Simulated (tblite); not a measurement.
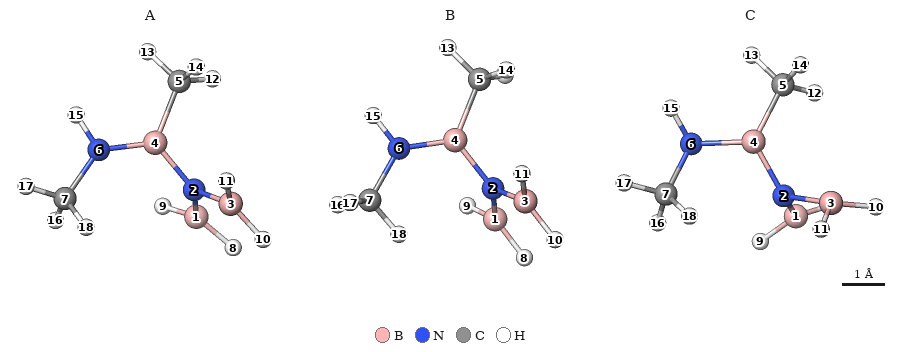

3 geometries from one relaxation of C2H11B3N2, in shuffled order. Style: ball-and-stick. Shown face on.

Method: GFN2-xTB geometry optimisation, gas phase (tblite). 

Question: Order the frames from highest to lowest energy.

Answer: C, A, B. They are steps 0, 29, 108, at +53.8 kcal/mol, +2.62 kcal/mol relative to the last. The largest move after the best rigid fit is that of H8, 1.43 Å. Largest moves by element: H 1.43 Å, N 0.35 Å, B 0.22 Å, C 0.18 Å. Among the contacts that change: B4–N6 1.534 → 1.385 Å, N2–B3 1.517 → 1.413 Å, B1–N2 1.498 → 1.413 Å, C5–H13 1.122 → 1.088 Å. Bond angles that change, for instance: B4–N6–C7 113.0° → 128.2°, B1–N2–B3 114.4° → 123.1°, B4–N6–H15 112.2° → 119.7°. After 108 geometry steps the energy has fallen by 53.8 kcal/mol. The run took 0.52 s on 1 thread of Arm Neoverse V2 (shared host).
